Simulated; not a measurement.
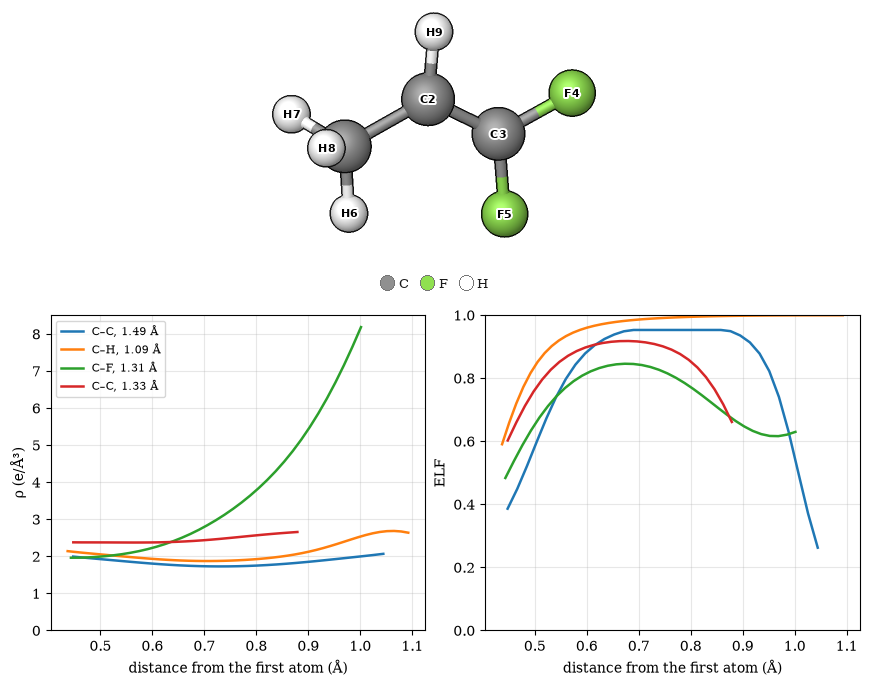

*C$_{3}$H$_{4}$F$_{2}$ (SMILES CC=C(F)F). Electron density and ELF along straight lines between neighbouring atoms. The curves leave out the atomic cores. The structure is drawn too.*

Geometry: PBE0-D3(BJ)/def2-SVP.

These are results of an electronic-structure code, isolated molecule in a Gaussian basis; Kohn-Sham density functional theory, functional PBE0, not measurements.

Input

```
crystal:
  periodic: [false, false, false]
  atoms:
    - symbol: C
      position_ang: [-3.022318, -1.352123, -1.494960]
    - symbol: C
      position_ang: [-1.579702, -1.005894, -1.340080]
    - symbol: C
      position_ang: [-0.578205, -1.787691, -1.721772]
    - symbol: F
      position_ang: [0.694979, -1.494323, -1.591057]
    - symbol: F
      position_ang: [-0.713824, -2.968166, -2.285613]
    - symbol: H
      position_ang: [-3.152228, -2.336535, -1.964752]
    - symbol: H
      position_ang: [-3.545624, -0.607566, -2.116549]
    - symbol: H
      position_ang: [-3.533941, -1.371509, -0.519028]
    - symbol: H
      position_ang: [-1.291710, -0.054660, -0.887273]
basis:
  gaussian: {orbitals: def2-TZVPD}
hamiltonian: {xc: {name: PBE0}}
output: {forces: true, orbitals: {seedname: orbitals}}
```

Launched as:

```sh
dft run input.yaml --threads 1 --pin off --max-ram 2610MiB --events-out events.jsonl --progress --plain --runs-dir runs
```

What kind of bonding do the profiles show?

Answer. C–C (1.49 Å): the density is about 1.7 e/Å³ at the midpoint; the ELF peaks at about 0.95 between the atoms (a shared electron pair).
C–H (1.09 Å): the density is about 2 e/Å³ at the midpoint; the ELF climbs to about 1 towards the hydrogen, as it does in any bond to H: a covalent bond by its length.
C–F (1.31 Å): the density is about 2.5 e/Å³ at the midpoint; the ELF peaks at about 0.85 between the atoms, as expected for a shared but strongly polarised pair.
C–C (1.33 Å): ρ is about 2.4 e/Å³ halfway; the ELF peaks at about 0.90 between the atoms: a short, multiple covalent bond.

Cost: the run behind this (9 atoms in its input) needed 11 s on one thread of Arm Neoverse V1. The host was shared, so the time is rough. The program was a development build.
